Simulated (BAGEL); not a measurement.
**CH5ClOSi (SMILES CO[SiH2]Cl) at RI-MP2/6-31G(d) (density fitting with qzvpp-jkfit, spherical functions)**

Aim: the energy change on altering one bond length of CH5ClOSi at RI-MP2/6-31G* (density fitting with qzvpp-jkfit, spherical functions), from 2 runs. 

The calculation is run with BAGEL 1.2.2.

4 further runs of the same task are left out: 3 that didn't finish, 1 set aside as unsound or not needed.

**1. Starting point**

The species is CH5ClOSi (9 atoms), meant as a singlet with charge 0. As SMILES, `CO[SiH2]Cl`. Geometry: relaxed at PBE0-D4/def2-TZVP. This is one conformer, not always the lowest.

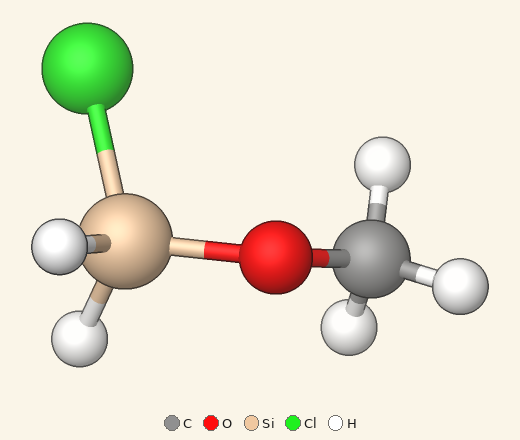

The structure, seen from a chosen angle (carbon grey, oxygen red, silicon light orange, chlorine green, hydrogen white).

**2. The energy at RI-MP2/6-31G(d) (density fitting with qzvpp-jkfit, spherical functions)**

The input, calc.json:

```json
{ "bagel": [

{
  "title": "molecule",
  "basis": "6-31gs.json",
  "df_basis": "qzvpp-jkfit",
  "angstrom": true,
  "geometry": [
    { "atom": "C", "xyz": [   -0.841000,    0.987400,    0.447000 ] },
    { "atom": "O", "xyz": [    0.418200,    0.685500,   -0.117200 ] },
    { "atom": "Si", "xyz": [    0.891200,   -0.804900,   -0.562600 ] },
    { "atom": "Cl", "xyz": [    0.958100,   -2.072600,    1.056300 ] },
    { "atom": "H", "xyz": [   -0.939900,    2.072400,    0.489700 ] },
    { "atom": "H", "xyz": [   -0.920800,    0.584000,    1.460600 ] },
    { "atom": "H", "xyz": [   -1.659100,    0.583600,   -0.159700 ] },
    { "atom": "H", "xyz": [    2.251500,   -0.671700,   -1.115300 ] },
    { "atom": "H", "xyz": [   -0.069600,   -1.410100,   -1.515800 ] }
  ]
},
{ "title": "hf" },
{ "title": "mp2", "ncore": 12 }

]}
```

The basis set 6-31G* is read from a file made from the Basis Set Exchange's data (not shown).

On the command line:

```bash
$ BAGEL_NUM_THREADS=1 BAGEL calc.json > calc.out
```

What it wrote:

```text
* using 1 threads per process

  ===============================================================
  ===============================================================

  *** Geometry ***

  { "atom" : "C", "xyz" : [     -1.589260,      1.865916,      0.844708 ] },
  { "atom" : "O", "xyz" : [      0.790283,      1.295407,     -0.221476 ] },
  { "atom" : "Si", "xyz" : [      1.684124,     -1.521041,     -1.063160 ] },
  { "atom" : "Cl", "xyz" : [      1.810547,     -3.916646,      1.996118 ] },
  { "atom" : "H", "xyz" : [     -1.776154,      3.916268,      0.925399 ] },
  { "atom" : "H", "xyz" : [     -1.740060,      1.103600,      2.760134 ] },
  { "atom" : "H", "xyz" : [     -3.135245,      1.102844,     -0.301789 ] },
  { "atom" : "H", "xyz" : [      4.254718,     -1.269329,     -2.107612 ] },
  { "atom" : "H", "xyz" : [     -0.131525,     -2.664703,     -2.864447 ] },

  Number of auxiliary basis functions:      498

  Since a DF basis is specified, we compute 2- and 3-index integrals:
    o Being stored without compression. Storage requirement is 0.022 GB

  Number of basis functions:       74
  Number of electrons      :       50

    * METHOD: MOLECULE                             0.24

  *** RHF ***

  === Nuclear Repulsion ===
   223.0948276538

      * DIIS with orbital gradients will be used.

  === RHF iteration (6-31gs.json) ===
      0       -863.95969890          0.01815794           0.06
      1       -864.06483273          0.01157680           0.06
      2       -864.11487771          0.00153428           0.06
      3       -864.11616690          0.00034434           0.06
      4       -864.11624731          0.00006422           0.06
      5       -864.11625070          0.00001482           0.06
      6       -864.11625094          0.00000526           0.06
      7       -864.11625097          0.00000125           0.06
      8       -864.11625097          0.00000026           0.06
      9       -864.11625097          0.00000009           0.06
     10       -864.11625097          0.00000003           0.06
     11       -864.11625097          0.00000001           0.06
    * SCF iteration converged.

    * Permanent dipole moment:
           (    0.569224,    -0.381059,     0.380437) a.u.

    * METHOD: HF                                   0.84

  *** RHF ***

  === Nuclear Repulsion ===
   223.0948276538

      * DIIS with orbital gradients will be used.

  === RHF iteration (6-31gs.json) ===
      0       -864.11625097          0.00000000           0.06
    * SCF iteration converged.

    * Permanent dipole moment:
           (    0.569224,    -0.381059,     0.380437) a.u.

  === DF-MP2 calculation ===

    * freezing 12 orbitals
    * 3-index integral transformation done
    * assembly done

      MP2 correlation energy:   -0.5073874106      0.03

      MP2 total energy:       -864.6236383795

    * METHOD: MP2                                  0.16

  ===============================================================
```

It took 1.4 s on 1 thread of Intel Xeon Platinum 8488C (Sapphire Rapids), shared host; peak memory 0.11 GiB.

**3. The distorted shape, same level**

The input, input.json:

```json
{ "bagel": [

{
  "title": "molecule",
  "basis": "6-31gs.json",
  "df_basis": "qzvpp-jkfit",
  "angstrom": true,
  "geometry": [
    { "atom": "C", "xyz": [   -0.791550,    0.444902,    0.425650 ] },
    { "atom": "O", "xyz": [    0.467650,    0.143002,   -0.138550 ] },
    { "atom": "Si", "xyz": [    0.940650,   -1.347398,   -0.583950 ] },
    { "atom": "Cl", "xyz": [    1.007550,   -2.615098,    1.034950 ] },
    { "atom": "H", "xyz": [   -0.939900,    2.072400,    0.489700 ] },
    { "atom": "H", "xyz": [   -0.871350,    0.041502,    1.439250 ] },
    { "atom": "H", "xyz": [   -1.609650,    0.041102,   -0.181050 ] },
    { "atom": "H", "xyz": [    2.300950,   -1.214198,   -1.136650 ] },
    { "atom": "H", "xyz": [   -0.020150,   -1.952598,   -1.537150 ] }
  ]
},
{
  "title": "hf"
},
{
  "title": "mp2",
  "ncore": 12
}

]}
```

The basis set 6-31G* is read from a file made from the Basis Set Exchange's data (not shown).

On the command line:

```bash
$ BAGEL_NUM_THREADS=1 BAGEL input.json > input.out
```

What it wrote:

```text
* using 1 threads per process

  ===============================================================
  ===============================================================

  *** Geometry ***

  { "atom" : "C", "xyz" : [     -1.495813,      0.840743,      0.804362 ] },
  { "atom" : "O", "xyz" : [      0.883730,      0.270235,     -0.261822 ] },
  { "atom" : "Si", "xyz" : [      1.777571,     -2.546213,     -1.103506 ] },
  { "atom" : "Cl", "xyz" : [      1.903994,     -4.941819,      1.955772 ] },
  { "atom" : "H", "xyz" : [     -1.776154,      3.916268,      0.925399 ] },
  { "atom" : "H", "xyz" : [     -1.646613,      0.078427,      2.719788 ] },
  { "atom" : "H", "xyz" : [     -3.041798,      0.077672,     -0.342135 ] },
  { "atom" : "H", "xyz" : [      4.348165,     -2.294502,     -2.147957 ] },
  { "atom" : "H", "xyz" : [     -0.038078,     -3.689875,     -2.904793 ] },

  Number of auxiliary basis functions:      498

  Since a DF basis is specified, we compute 2- and 3-index integrals:
    o Being stored without compression. Storage requirement is 0.022 GB

  Number of basis functions:       74
  Number of electrons      :       50

    * METHOD: MOLECULE                             0.25

  *** RHF ***

  === Nuclear Repulsion ===
   221.1687558866

      * DIIS with orbital gradients will be used.

  === RHF iteration (6-31gs.json) ===
      0       -863.86950464          0.01820330           0.06
      1       -863.97412602          0.01191196           0.06
      2       -864.02741856          0.00157910           0.06
      3       -864.02889371          0.00035663           0.06
      4       -864.02899058          0.00008654           0.06
      5       -864.02899682          0.00002103           0.06
      6       -864.02899724          0.00000894           0.06
      7       -864.02899729          0.00000178           0.06
      8       -864.02899730          0.00000040           0.06
      9       -864.02899730          0.00000015           0.06
     10       -864.02899730          0.00000005           0.06
     11       -864.02899730          0.00000001           0.06
     12       -864.02899730          0.00000000           0.06
    * SCF iteration converged.

    * Permanent dipole moment:
           (    0.482191,    -0.057015,     0.417644) a.u.

    * METHOD: HF                                   0.90

  *** RHF ***

  === Nuclear Repulsion ===
   221.1687558866

      * DIIS with orbital gradients will be used.

  === RHF iteration (6-31gs.json) ===
      0       -864.02899730          0.00000000           0.06
    * SCF iteration converged.

    * Permanent dipole moment:
           (    0.482191,    -0.057014,     0.417644) a.u.

  === DF-MP2 calculation ===

    * freezing 12 orbitals
    * 3-index integral transformation done
    * assembly done

      MP2 correlation energy:   -0.5165284922      0.03

      MP2 total energy:       -864.5455257901

    * METHOD: MP2                                  0.16

  ===============================================================
```

It took 1.6 s on 1 thread of Intel Xeon Platinum 8488C (Sapphire Rapids), shared host; peak memory 0.11 GiB.

**4. What came out**

Level: RI-MP2/6-31G* (density fitting with qzvpp-jkfit, spherical functions), 12 core orbitals frozen.

```
                                                         quantity          value
                                        first shape: total energy  -864.62364 Eh
        first shape: correlation energy (12 core orbitals frozen)     -507.4 mEh
                                    distorted shape: total energy  -864.54553 Eh
    distorted shape: correlation energy (12 core orbitals frozen)     -516.5 mEh
energy change with the C1–H5 bond stretched from 1.090 to 1.635 Å       2.126 eV
```

One bond (distorted shape) is far stretched, which a spin-restricted single reference describes badly; perturbation theory on it can break down and give far too much correlation. With the C1–H5 bond stretched from 1.090 to 1.635 Å the energy rises by 2.13 eV (49 kcal/mol). The first shape isn't relaxed at this level, so the change isn't measured from a minimum. A restricted reference can't describe the breaking bond well at this length.
